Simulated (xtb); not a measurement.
## CH4AlFO2: frequency calculation (part 1 of 2)

System: CH4AlFO2, SMILES C[O][Al]([OH])[F].
Method: GFN2-xTB (xtb 6.7.1 later snapshot).

The geometry was optimised with GFN2-xTB.

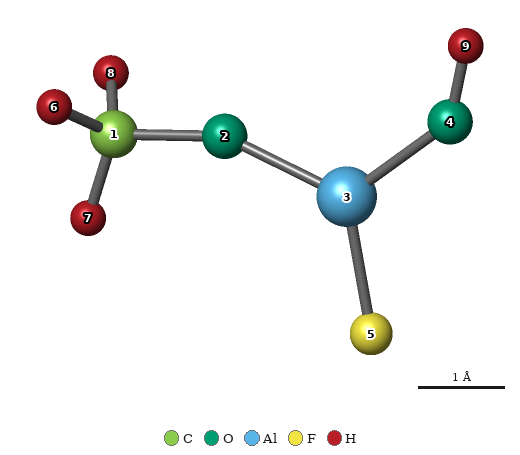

*The structure as given in the input (ball-and-stick view, seen at a tilt; atoms are numbered from 1 in the order of the input). Sticks mark near contacts.*

Bond lengths as drawn: Al–F 1.65 Å, Al–O 1.65 Å, C–H 1.09 Å, C–O 1.40 Å and H–O 0.95 Å.

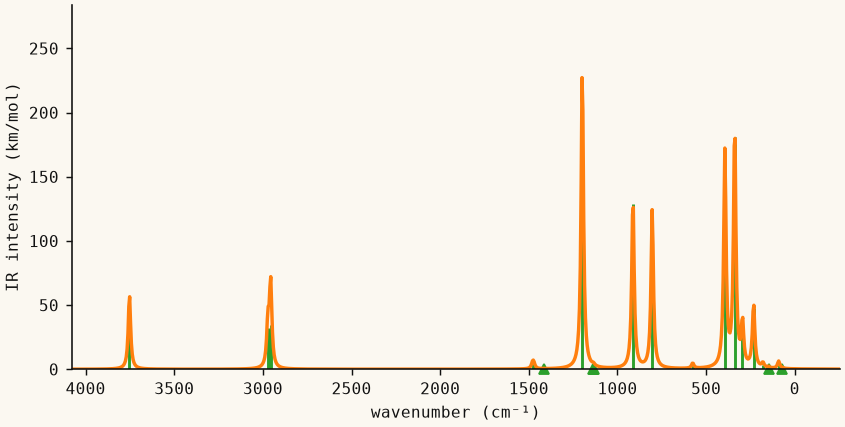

*Harmonic infrared spectrum, unscaled: sticks (degenerate modes added up, dark ones marked on the axis) with a Lorentzian envelope of 16 cm⁻¹ full width, scaled to the tallest stick.*

21 modes from 70 to 3753 cm⁻¹, none imaginary. The strongest line is at 1198 cm⁻¹ (227 km/mol).

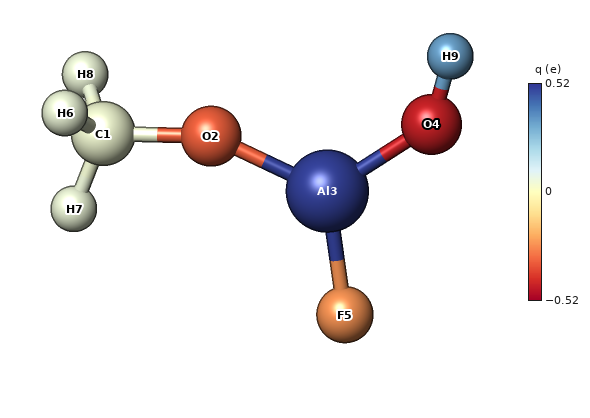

*Mulliken charges, as the colour of each atom (ball-and-stick view, seen at a tilt; atoms are numbered from 1 in the order of the input).*

By element: C +0.04, O −0.44 to −0.33, Al +0.50, F −0.25 and H +0.05 to +0.33 e.

The input and output of the run follow.

Input file (struc.xyz):
```
9

C      0.18356800    -1.57289300    -0.57078200
O     -0.07370600    -0.31972200    -0.00210100
Al     0.12720300     1.30620500     0.18998100
O     -0.75606400     2.14959100     1.29267400
F      1.21364200     2.16271400    -0.70507800
H      0.53660900    -2.25351800     0.20795400
H      0.93957600    -1.50860700    -1.35510700
H     -0.74121400    -1.96653800    -1.00003600
H     -1.42962500     2.00275900     1.94248400
```

File .CHRG:
```
0
```

File .UHF:
```
0
```

File input.inp:
```
$symmetry
   desy=0.01
$end
```

Launched with:
```bash
xtb struc.xyz --hess -I input.inp > out.txt 2> xtb.err
```

Log:
```
* xtb version 6.7.1
   ID    Z sym.   atoms
    1    6 C      1
    2    8 O      2, 4
    3   13 Al     3
    4    9 F      5
    5    1 H      6-9

           -------------------------------------------------
          |                Calculation Setup                |
           -------------------------------------------------

          program call               : xtb struc.xyz --hess -I input.inp
          coordinate file            : struc.xyz
          omp threads                :                     1

           -------------------------------------------------
          |                 G F N 2 - x T B                 |
           -------------------------------------------------

      * Hamiltonian:
        H0-scaling (s, p, d)           1.850000    2.230000    2.230000
        zeta-weighting                 0.500000
      * Dispersion:
        s8                             2.700000
        a1                             0.520000
        a2                             5.000000
        s9                             5.000000
      * Repulsion:
        kExp                           1.500000    1.000000
        rExp                           1.000000
      * Coulomb:
        alpha                          2.000000
        third order                    shell-resolved
        anisotropic                    true
        a3                             3.000000
        a5                             4.000000
        cn-shift                       1.200000
        cn-exp                         4.000000
        max-rad                        5.000000

          ...................................................
          :                      SETUP                      :
          :.................................................:
          :  # basis functions                  30          :
          :  # atomic orbitals                  29          :
          :  # shells                           15          :
          :  # electrons                        30          :
          :  max. iterations                   250          :
          :  Hamiltonian                  GFN2-xTB          :
          :  restarted?                      false          :
          :  GBSA solvation                  false          :
          :  PC potential                    false          :
          :  electronic temp.          300.0000000     K    :
          :  accuracy                    1.0000000          :
          :  -> integral cutoff          0.2500000E+02      :
          :  -> integral neglect         0.1000000E-07      :
          :  -> SCF convergence          0.1000000E-05 Eh   :
          :  -> wf. convergence          0.1000000E-03 e    :
          :  Broyden damping             0.4000000          :
          :  net charge                          0          :
          :  unpaired electrons                  0          :
          ...................................................

 iter      E             dE          RMSdq      gap      omega  full diag
   1    -18.3723397 -0.183723E+02  0.127E+01    5.43       0.0  T
   2    -18.4136009 -0.412612E-01  0.697E+00    4.96       1.0  T
   3    -18.4163209 -0.272004E-02  0.128E+00    3.90       1.0  T
   4    -18.4247306 -0.840969E-02  0.549E-01    4.35       1.0  T
   5    -18.4249431 -0.212475E-03  0.295E-01    4.38       1.0  T
   6    -18.4249403  0.277345E-05  0.135E-01    4.35       1.0  T
   7    -18.4249762 -0.359233E-04  0.591E-02    4.40       1.0  T
   8    -18.4249813 -0.513449E-05  0.849E-03    4.39       3.9  T
   9    -18.4249819 -0.515607E-06  0.330E-03    4.39      10.1  T
  10    -18.4249818  0.697056E-07  0.334E-03    4.39      10.0  T
  11    -18.4249819 -0.721408E-07  0.573E-04    4.39      58.2  T
  12    -18.4249819  0.305494E-09  0.252E-04    4.39     132.3  T

   *** convergence criteria satisfied after 12 iterations ***

         #    Occupation            Energy/Eh            Energy/eV
      -------------------------------------------------------------
         1        2.0000           -0.7928388             -21.5742
       ...           ...                  ...                  ...
         9        2.0000           -0.4975506             -13.5390
        10        2.0000           -0.4929874             -13.4149
        11        2.0000           -0.4905851             -13.3495
        12        2.0000           -0.4819171             -13.1136
        13        2.0000           -0.4797471             -13.0546
        14        2.0000           -0.4356823             -11.8555
        15        2.0000           -0.4328146             -11.7775 (HOMO)
        16                         -0.2715140              -7.3883 (LUMO)
        17                         -0.0968633              -2.6358
        18                         -0.0097327              -0.2648
        19                          0.0022467               0.0611
        20                          0.0047528               0.1293
       ...                                ...                  ...
        29                          1.0254846              27.9049
      -------------------------------------------------------------
                  HL-Gap            0.1613006 Eh            4.3892 eV
             Fermi-level           -0.3521643 Eh           -9.5829 eV

 SCC (total)                   0 d,  0 h,  0 min,  0.004 sec
 SCC setup                      ...        0 min,  0.000 sec (  1.389%)
 Dispersion                     ...        0 min,  0.000 sec (  0.699%)
 classical contributions        ...        0 min,  0.000 sec (  0.128%)
 integral evaluation            ...        0 min,  0.001 sec ( 13.876%)
 iterations                     ...        0 min,  0.002 sec ( 57.638%)
 molecular gradient             ...        0 min,  0.001 sec ( 24.637%)
 printout                       ...        0 min,  0.000 sec (  1.373%)

         :::::::::::::::::::::::::::::::::::::::::::::::::::::
         ::                     SUMMARY                     ::
         :::::::::::::::::::::::::::::::::::::::::::::::::::::
         :: total energy             -18.300741190000 Eh    ::
         :: gradient norm              0.000072778159 Eh/a0 ::
         :: HOMO-LUMO gap              4.389213026779 eV    ::
         ::.................................................::
         :: SCC energy               -18.424978680234 Eh    ::
         :: -> isotropic ES            0.101326862627 Eh    ::
         :: -> anisotropic ES          0.003921891027 Eh    ::
         :: -> anisotropic XC         -0.002394009694 Eh    ::
         :: -> dispersion             -0.003594098440 Eh    ::
         :: repulsion energy           0.124237490234 Eh    ::
         :: add. restraining           0.000000000000 Eh    ::
         :: total charge               0.000000000000 e     ::
         :::::::::::::::::::::::::::::::::::::::::::::::::::::

           -------------------------------------------------
          |                Numerical Hessian                |
           -------------------------------------------------
step length          :   0.00500
SCC accuracy         :   0.30000
Hessian scale factor :   1.00000
frozen atoms in %    :   0.00000    0
RMS gradient         :   0.00007
estimated CPU  time      0.00 min

writing file <hessian>, containing the non-mass-weighted Hessian matrix in atomic units (Eₕ/Bohr²).

 projected vibrational frequencies (cm⁻¹)
eigval :       -0.00    -0.00    -0.00     0.00     0.00     0.00
eigval :       69.78    90.56   147.04   179.37   231.94   294.59
eigval :      338.58   393.95   575.44   803.79   912.50  1135.05
eigval :     1138.39  1198.29  1414.84  1472.10  1478.79  2954.93
eigval :     2957.66  2971.76  3752.84
           -------------------------------------------------
          |                Property Printout                |
           -------------------------------------------------

    * Orbital Energies and Occupations
```

The xtb run behind this (9 atoms in its input) took 0.16 s (wall time) on one thread of Arm Neoverse V2. The host was shared with other jobs.
